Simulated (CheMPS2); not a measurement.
# PH2 (SMILES [PH2]): DMRG/6-31G(d) (spherical functions)

Aim: the vertical doublet–quartet gap of PH2 at DMRG/6-31G* (spherical functions), from 2 runs. 

Program for the calculation: CheMPS2 1.8.12.

6 further runs of the same task are left out: 4 that didn't finish, 2 set aside as unsound or not needed.

### Step 1. The system as given

PH2: 3 atoms, total charge 0, spin state doublet. SMILES: `[PH2]`. The shape is that of a GFN2-xTB optimisation.

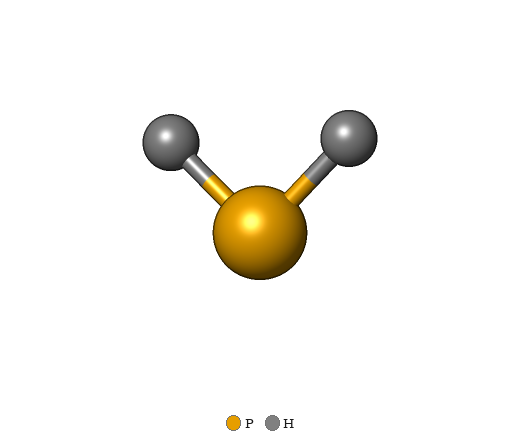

Viewed from a chosen angle; phosphorus amber, hydrogen grey.

### Step 2. The energy at DMRG/6-31G(d) (spherical functions)

File prepare.py:

```python
import numpy as np
from pyscf import ao2mo, cc, dft, gto, lo, mcscf, mp, scf
from pyscf.tools import fcidump

mol = gto.M(atom="""
P      0.514470    -0.302750     0.252680
H      0.111510     1.027360     0.172420
H     -0.625980    -0.724620    -0.425100
""", basis="6-31g*", charge=0, spin=1, verbose=4, max_memory=2000)
print("nao = %d" % (mol.nao))
mf = scf.ROHF(mol)
mf.conv_tol = 1e-10
mf.max_cycle = 200
mf.kernel()
if not mf.converged:
    mf = mf.newton().run(mf.mo_coeff, mf.mo_occ)
print("E(SCF) = %.10f" % (mf.e_tot))
# single-reference ladder for comparison
ref = scf.UHF(mol).run(mf.make_rdm1(), conv_tol=1e-10)
pt = mp.MP2(ref, frozen=5).run()
mycc = cc.CCSD(ref, frozen=5)
mycc.max_cycle = 150
mycc.kernel()
print(f"E(MP2) = {pt.e_tot:.10f}")
if mycc.converged:
    print("E(CCSD) = %.10f" % (mycc.e_tot))
    print(f"E(CCSD(T)) = {mycc.e_tot + mycc.ccsd_t():.10f}")
# a few density functionals on the same geometry and basis
ks = dft.UKS(mol, xc="pbe0").set(conv_tol=1e-9, verbose=3).run(mf.make_rdm1())
if ks.converged:
    print(f"E(PBE0) = {ks.e_tot:.8f}")
ks = dft.UKS(mol, xc="m06l").set(conv_tol=1e-9, verbose=3).run(mf.make_rdm1())
if ks.converged:
    print("E(M06-L) = %.8f" % (ks.e_tot))
ks = dft.UKS(mol, xc="tpssh").set(conv_tol=1e-9, verbose=3).run(mf.make_rdm1())
if ks.converged:
    print("E(TPSSh) = %.8f" % (ks.e_tot))
ks = dft.UKS(mol, xc="revpbe").set(conv_tol=1e-9, verbose=3).run(mf.make_rdm1())
if ks.converged:
    print(f"E(revPBE) = {ks.e_tot:.8f}")
# split localisation
mo = mf.mo_coeff.copy()
for a, b in ((5, 8), (9, 22)):
    if b - a > 1:
        mo[:, a:b] = lo.Boys(mol, mo[:, a:b]).kernel()
mf.mo_coeff = mo
# write the integrals of the correlated orbitals
cas = mcscf.CASCI(mf, 17, 7)
h1, ecore = cas.get_h1eff()
fcidump.from_integrals("FCIDUMP", h1, cas.get_h2eff(), 17, 7, nuc=ecore, ms=1)
# FCI check
ci = mcscf.CASCI(mf, 17, (4, 3))
ci.fix_spin_(ss=0.75)
ci.fcisolver.conv_tol = 1e-10
ci.fcisolver.max_cycle = 200
ci.kernel()
print(f"exact diagonalisation = {ci.e_tot:.10f}")
```

File chemps2.input:

```
FCIDUMP = FCIDUMP
GROUP = 0
MULTIPLICITY = 2
NELECTRONS = 7
IRREP = 0
EXCITATION = 0
SWEEP_STATES = 75, 112, 150, 150
SWEEP_ENERGY_CONV = 1e-04, 1e-04, 1e-04, 1e-06
SWEEP_MAX_SWEEPS = 2, 2, 3, 6
SWEEP_NOISE_PREFAC = 0.05, 0.05, 0.005, 0.0
SWEEP_DVDSON_RTOL = 3e-05, 3e-05, 3e-05, 3e-06
NOCC = 0
NACT = 17
NVIR = 0
MOLCAS_FIEDLER = TRUE
PRINT_CORR = TRUE
TMP_FOLDER = .
```

Command:

```sh
$ python prepare.py && chemps2 --file=chemps2.input
```

Standard output:

```text
$ python prepare.py

[INPUT] verbose = 4
[INPUT] num. atoms = 3
[INPUT] num. electrons = 17
[INPUT] charge = 0
[INPUT] spin (= nelec alpha-beta = 2S) = 1
[INPUT] symmetry False subgroup None
[INPUT] Mole.unit = angstrom
[INPUT] Symbol           X                Y                Z      unit          X                Y                Z       unit  Magmom
[INPUT]  1 P      0.514470000000  -0.302750000000   0.252680000000 AA    0.972207399305  -0.572114584212   0.477495997155 Bohr   0.0
[INPUT]  2 H      0.111510000000   1.027360000000   0.172420000000 AA    0.210723360150   1.941429031333   0.325826578398 Bohr   0.0
[INPUT]  3 H     -0.625980000000  -0.724620000000  -0.425100000000 AA   -1.182930759455  -1.369333344382  -0.803322575553 Bohr   0.0

nuclear repulsion = 11.6692711396351
number of shells = 12
number of NR pGTOs = 59
number of NR cGTOs = 22
basis = 6-31g*
ecp = {}
CPU time:         0.51
nao = 22

******** <class 'pyscf.scf.rohf.ROHF'> ********
method = ROHF
initial guess = minao
damping factor = 0
level_shift factor = 0
DIIS = <class 'pyscf.scf.diis.CDIIS'>
diis_start_cycle = 1
diis_space = 8
diis_damp = 0
SCF conv_tol = 1e-10
SCF conv_tol_grad = None
SCF max_cycles = 200
direct_scf = True
direct_scf_tol = 1e-13
chkfile to save SCF result = tmp6tv0dvhf
max_memory 2000 MB (current use 107 MB)
num. doubly occ = 8  num. singly occ = 1
Set gradient conv threshold to 1e-05
init E= -341.574434563614
[... the frontier-level lines of each cycle are left out ...]
cycle= 1 E= -341.831987819182  delta_E= -0.258  |g|= 0.139  |ddm|= 1.02
cycle= 2 E= -341.842996016253  delta_E= -0.011  |g|= 0.0342  |ddm|= 0.183
cycle= 3 E= -341.843691330026  delta_E= -0.000695  |g|= 0.0094  |ddm|= 0.0511
cycle= 4 E= -341.843759683819  delta_E= -6.84e-05  |g|= 0.00135  |ddm|= 0.0202
cycle= 5 E= -341.843761169248  delta_E= -1.49e-06  |g|= 0.000278  |ddm|= 0.00319
cycle= 6 E= -341.843761223307  delta_E= -5.41e-08  |g|= 5.47e-05  |ddm|= 0.000489
cycle= 7 E= -341.843761225737  delta_E= -2.43e-09  |g|= 6.47e-06  |ddm|= 0.000116
cycle= 8 E= -341.843761225774  delta_E= -3.7e-11  |g|= 8.33e-07  |ddm|= 1.88e-05
Extra cycle  E= -341.843761225775  delta_E= -5.12e-13  |g|= 2.95e-07  |ddm|= 2.62e-06
converged SCF energy = -341.843761225775
E(SCF) = -341.8437612258

******** <class 'pyscf.scf.uhf.UHF'> ********
method = UHF
initial guess = minao
damping factor = 0
level_shift factor = 0
DIIS = <class 'pyscf.scf.diis.CDIIS'>
diis_start_cycle = 1
diis_space = 8
diis_damp = 0
SCF conv_tol = 1e-10
SCF conv_tol_grad = None
SCF max_cycles = 50
direct_scf = True
direct_scf_tol = 1e-13
chkfile to save SCF result = tmp5o6xmsim
max_memory 2000 MB (current use 112 MB)
number electrons alpha = 9  beta = 8
Set gradient conv threshold to 1e-05
init E= -341.843761225775
cycle= 1 E= -341.847191653893  delta_E= -0.00343  |g|= 0.0225  |ddm|= 0.117
cycle= 2 E= -341.847771326362  delta_E= -0.00058  |g|= 0.01  |ddm|= 0.0488
cycle= 3 E= -341.847931383461  delta_E= -0.00016  |g|= 0.00197  |ddm|= 0.0372
cycle= 4 E= -341.847939051024  delta_E= -7.67e-06  |g|= 0.0005  |ddm|= 0.00663
cycle= 5 E= -341.847939738321  delta_E= -6.87e-07  |g|= 0.000239  |ddm|= 0.00189
cycle= 6 E= -341.847939924627  delta_E= -1.86e-07  |g|= 9.09e-05  |ddm|= 0.00134
cycle= 7 E= -341.847939947836  delta_E= -2.32e-08  |g|= 1.39e-05  |ddm|= 0.000562
cycle= 8 E= -341.847939948174  delta_E= -3.38e-10  |g|= 2.39e-06  |ddm|= 4.97e-05
cycle= 9 E= -341.847939948185  delta_E= -1.11e-11  |g|= 4.75e-07  |ddm|= 9.94e-06
Extra cycle  E= -341.847939948185  delta_E= -1.14e-13  |g|= 2.24e-07  |ddm|= 1.17e-06
converged SCF energy = -341.847939948185  <S^2> = 0.76257682  2S+1 = 2.0125375

******** <class 'pyscf.mp.ump2.UMP2'> ********
nocc = (np.int64(4), np.int64(3)), nmo = (17, 17)
frozen orbitals 5
max_memory 2000 MB (current use 121 MB)
E(UMP2) = -341.932466332477  E_corr = -0.0845263842925565
E(SCS-UMP2) = -341.936775920375  E_corr = -0.0888359721897467
E_corr(same-spin) = -0.0145334872630628
E_corr(oppo-spin) = -0.0699928970294937

******** <class 'pyscf.cc.uccsd.UCCSD'> ********
CC2 = 0
CCSD nocc = (np.int64(4), np.int64(3)), nmo = (17, 17)
frozen orbitals 5
max_cycle = 150
direct = 0
conv_tol = 1e-07
conv_tol_normt = 1e-06
diis_space = 6
diis_start_cycle = 0
diis_start_energy_diff = 1e+09
max_memory 2000 MB (current use 122 MB)
Init t2, MP2 energy = -0.0845263847683022
Init E_corr(UCCSD) = -0.0845263847683567
cycle = 1  E_corr(UCCSD) = -0.101150480099597  dE = -0.0166240953  norm(t1,t2) = 0.0516552
cycle = 2  E_corr(UCCSD) = -0.105627869023201  dE = -0.00447738892  norm(t1,t2) = 0.0197907
cycle = 3  E_corr(UCCSD) = -0.108204937481548  dE = -0.00257706846  norm(t1,t2) = 0.0091764
cycle = 4  E_corr(UCCSD) = -0.108124246540433  dE = 8.06909411e-05  norm(t1,t2) = 0.00182852
cycle = 5  E_corr(UCCSD) = -0.108137618603217  dE = -1.33720628e-05  norm(t1,t2) = 0.000470103
cycle = 6  E_corr(UCCSD) = -0.108134897935448  dE = 2.72066777e-06  norm(t1,t2) = 0.000113204
cycle = 7  E_corr(UCCSD) = -0.108136468791401  dE = -1.57085595e-06  norm(t1,t2) = 3.99936e-05
cycle = 8  E_corr(UCCSD) = -0.10813647906175  dE = -1.02703494e-08  norm(t1,t2) = 1.46212e-05
cycle = 9  E_corr(UCCSD) = -0.108136493539606  dE = -1.44778564e-08  norm(t1,t2) = 4.41676e-06
cycle = 10  E_corr(UCCSD) = -0.108136523206938  dE = -2.96673314e-08  norm(t1,t2) = 1.42245e-06
cycle = 11  E_corr(UCCSD) = -0.10813655364365  dE = -3.04367118e-08  norm(t1,t2) = 4.34257e-07
UCCSD converged
[... 14 lines left out ...]
converged SCF energy = -342.345890224781  <S^2> = 0.75479856  2S+1 = 2.0047928
[... 10 lines left out ...]
converged SCF energy = -342.474216678714  <S^2> = 0.75500079  2S+1 = 2.0049946
[... 10 lines left out ...]
converged SCF energy = -342.500126869067  <S^2> = 0.75527376  2S+1 = 2.0052668
[... 10 lines left out ...]
converged SCF energy = -342.414180262773  <S^2> = 0.75391835  2S+1 = 2.0039145
[... 66 lines left out ...]
sorting_mo_energy = False
[... 15 lines left out ...]
CASCI converged
[... 72 lines left out ...]
***     Minimum energy           = -341.806319270666
***     Maximum discarded weight = 0
[... 34 lines left out ...]
***     Minimum energy           = -341.950024087304
***     Maximum discarded weight = 1.16583089059738e-05
[... 6 lines left out ...]
***     Minimum energy           = -341.956206937314
***     Maximum discarded weight = 2.2160521750374e-05
[... 5 lines left out ...]
***     Minimum energy           = -341.957261680078
***     Maximum discarded weight = 2.32429435870322e-05
[... 7 lines left out ...]
***     Maximum discarded weight during the last sweep     = 2.32429435870322e-05
[... 5 lines left out ...]
***     Minimum energy           = -341.957980285834
***     Maximum discarded weight = 8.36479634879172e-06
[... 5 lines left out ...]
***     Minimum energy           = -341.958087164493
***     Maximum discarded weight = 1.41875249466869e-05
[... 6 lines left out ...]
***     Minimum energy           = -341.958141338092
***     Maximum discarded weight = 1.38420200828348e-05
[... 5 lines left out ...]
***     Minimum energy           = -341.958153288665
***     Maximum discarded weight = 1.54621206737477e-05
[... 7 lines left out ...]
***     Maximum discarded weight during the last sweep     = 1.54621206737477e-05
[... 5 lines left out ...]
***     Minimum energy           = -341.958342349131
***     Maximum discarded weight = 7.32730882152752e-06
[... 5 lines left out ...]
***     Minimum energy           = -341.95840809897
***     Maximum discarded weight = 1.00745398820418e-05
[... 6 lines left out ...]
***     Minimum energy           = -341.958438040219
***     Maximum discarded weight = 9.53636731087764e-06
[... 5 lines left out ...]
***     Minimum energy           = -341.958445394435
***     Maximum discarded weight = 9.64678229455674e-06
[... 7 lines left out ...]
***     Maximum discarded weight during the last sweep     = 9.64678229455674e-06
[... 5 lines left out ...]
***     Minimum energy           = -341.958450796177
***     Maximum discarded weight = 1.02001071051115e-05
[... 5 lines left out ...]
***     Minimum energy           = -341.958450206447
***     Maximum discarded weight = 9.85202856141399e-06
[... 6 lines left out ...]
***     Minimum energy           = -341.958452336183
***     Maximum discarded weight = 9.6947115413715e-06
[... 5 lines left out ...]
***     Minimum energy           = -341.958453244511
***     Maximum discarded weight = 9.84372169975771e-06
[... 6 lines left out ...]
***     Minimum energy           = -341.958453682573
***     Maximum discarded weight = 9.84182607604238e-06
[... 5 lines left out ...]
***     Minimum energy           = -341.958454166997
***     Maximum discarded weight = 9.93563402419043e-06
[... 7 lines left out ...]
***     Maximum discarded weight during the last sweep     = 9.93563402419043e-06
[... 18 lines left out ...]
Spin correlation function = 4 * ( < S_i^z S_j^z > - < S_i^z > * < S_j^z > )
Hamiltonian index order is used!

   Columns 1 to 8

    0.014325   -0.001118   -0.002950   -0.002086   -0.001236   -0.000176   -0.000054   -0.000648
   -0.001118    0.014358   -0.002958   -0.002090   -0.001933   -0.000727   -0.000053    0.000087
   -0.002950   -0.002958    0.022676   -0.003859   -0.000426   -0.001175   -0.000131   -0.001319
[... 13 lines of this table left out ...]
    0.000050   -0.001145   -0.000235   -0.000037   -0.000241   -0.000090   -0.000093   -0.000103

   Columns 9 to 16

    0.000086   -0.000048   -0.001145   -0.001926   -0.001282   -0.000117   -0.000243   -0.000732
   -0.000666   -0.000049    0.000048   -0.001164   -0.000820   -0.000472   -0.000380   -0.000187
   -0.001314   -0.000133   -0.000228   -0.000344    0.000700   -0.000329   -0.000449   -0.001162
[... 13 lines of this table left out ...]
   -0.000056   -0.000098   -0.000009   -0.000065   -0.000032   -0.000076   -0.000075   -0.000053

   Columns 17 to 17

    0.000050
   -0.001145
   -0.000235
   -0.000037
   -0.000241
   -0.000090
   -0.000093
   -0.000103
   -0.000056
   -0.000098
   -0.000009
   -0.000065
   -0.000032
   -0.000076
   -0.000075
   -0.000053
    0.002268

--------------------------------------------------------
Spin-flip correlation function = < S_i^+ S_j^- > + < S_i^- S_j^+ >
Hamiltonian index order is used!

   Columns 1 to 8

    0.014325   -0.001118   -0.002950   -0.002086   -0.001236   -0.000176   -0.000054   -0.000648
   -0.001118    0.014358   -0.002958   -0.002090   -0.001933   -0.000727   -0.000053    0.000087
   -0.002950   -0.002958    0.022676   -0.003859   -0.000426   -0.001175   -0.000131   -0.001319
[... 13 lines of this table left out ...]
    0.000050   -0.001145   -0.000235   -0.000037   -0.000241   -0.000090   -0.000093   -0.000103

   Columns 9 to 16

    0.000086   -0.000048   -0.001145   -0.001926   -0.001282   -0.000117   -0.000243   -0.000732
   -0.000666   -0.000049    0.000048   -0.001164   -0.000820   -0.000472   -0.000380   -0.000187
   -0.001314   -0.000133   -0.000228   -0.000344    0.000700   -0.000329   -0.000449   -0.001162
[... 13 lines of this table left out ...]
   -0.000056   -0.000098   -0.000009   -0.000065   -0.000032   -0.000076   -0.000075   -0.000053

   Columns 17 to 17

    0.000050
   -0.001145
   -0.000235
   -0.000037
   -0.000241
   -0.000090
   -0.000093
   -0.000103
   -0.000056
   -0.000098
   -0.000009
   -0.000065
   -0.000032
   -0.000076
   -0.000075
   -0.000053
    0.002268

--------------------------------------------------------
Density correlation function = < n_i n_j > - < n_i > * < n_j >
Hamiltonian index order is used!

   Columns 1 to 8

    0.058439    0.003275    0.005698    0.001647   -0.005143   -0.001789   -0.001567   -0.001659
    0.003275    0.058516    0.005715    0.001676   -0.007961   -0.032293   -0.001557   -0.001347
    0.005698    0.005715    0.079734    0.000387   -0.016432   -0.006102   -0.002693   -0.005727
[... 13 lines of this table left out ...]
   -0.000572   -0.006715   -0.001126   -0.000503    0.000250    0.000105    0.000284    0.000271

   Columns 9 to 16

   -0.001359   -0.001539   -0.006704   -0.007817   -0.004004   -0.002210   -0.002444   -0.032251
   -0.001698   -0.001569   -0.000576   -0.004990   -0.003099   -0.002852   -0.002695   -0.001830
   -0.005751   -0.002705   -0.001132   -0.015950   -0.007138   -0.010248   -0.010460   -0.006069
[... 13 lines of this table left out ...]
    0.000119    0.000288    0.000126    0.000120    0.000053    0.000112    0.000112    0.000223

   Columns 17 to 17

   -0.000572
   -0.006715
   -0.001126
   -0.000503
    0.000250
    0.000105
    0.000284
    0.000271
    0.000119
    0.000288
    0.000126
    0.000120
    0.000053
    0.000112
    0.000112
    0.000223
    0.006852

--------------------------------------------------------
Singlet diradical correlation function = < d_i,up d_j,down > + < d_i,down d_j,up > - < d_i,up > * < d_j,down > - < d_i,down > * < d_j,up >
Hamiltonian index order is used!

   Columns 1 to 8

   -0.000103    0.002163    0.004302   -0.000802    0.001794    0.000734    0.000534    0.000707
    0.002163   -0.000103    0.004311   -0.000807    0.002730    0.002362    0.000532    0.000450
    0.004302    0.004311   -0.000257   -0.001378    0.002430    0.001796    0.000744    0.001642
[... 13 lines of this table left out ...]
    0.000225    0.001213    0.000407   -0.000223    0.000253    0.000130    0.000186    0.000183

   Columns 9 to 16

    0.000454    0.000527    0.001212    0.002720    0.001775    0.000767    0.000864    0.002359
    0.000722    0.000531    0.000228    0.001726    0.001306    0.001062    0.000979    0.000747
    0.001644    0.000741    0.000403    0.002359    0.001342    0.001960    0.002025    0.001788
[... 13 lines of this table left out ...]
    0.000087    0.000190    0.000065    0.000096    0.000045    0.000096    0.000096    0.000137

   Columns 17 to 17

    0.000225
    0.001213
    0.000407
   -0.000223
    0.000253
    0.000130
    0.000186
    0.000183
    0.000087
    0.000190
    0.000065
    0.000096
    0.000045
    0.000096
    0.000096
    0.000137
   -0.000003

--------------------------------------------------------
Two-orbital mutual information = 0.5 * ( s1(i) + s1(j) - s2(i,j) ) * ( 1 - delta(i,j) )
Hamiltonian index order is used!

   Columns 1 to 8

    0           0.004038    0.008713    0.004749    0.005177    0.001385    0.001512    0.001608
    0.004038    0           0.009102    0.004768    0.009309    0.043146    0.001500    0.001332
    0.008713    0.009102    0           0.012570    0.017932    0.005094    0.002520    0.007788
[... 13 lines of this table left out ...]
    0.000545    0.010380    0.000821    0.000554    0.000709    0.002304    0.000476    0.000576

   Columns 9 to 16

    0.001342    0.001481    0.010368    0.009235    0.004831    0.001810    0.002058    0.043093
    0.001663    0.001507    0.000552    0.004923    0.003217    0.002599    0.002372    0.001417
    0.007807    0.002525    0.000818    0.017316    0.008073    0.012359    0.012773    0.005095
[... 13 lines of this table left out ...]
    0.000500    0.000531    0.000147    0.000238    0.000117    0.000241    0.000279    0.000253

   Columns 17 to 17

    0.000545
    0.010380
    0.000821
    0.000554
    0.000709
    0.002304
    0.000476
    0.000576
    0.000500
    0.000531
    0.000147
    0.000238
    0.000117
    0.000241
    0.000279
    0.000253
    0

--------------------------------------------------------
```

Run time: 4.6 min. Hardware: 1 thread of Arm Neoverse V1, shared host; peak memory 0.47 GiB.

(Continued in part 2 of 2.)
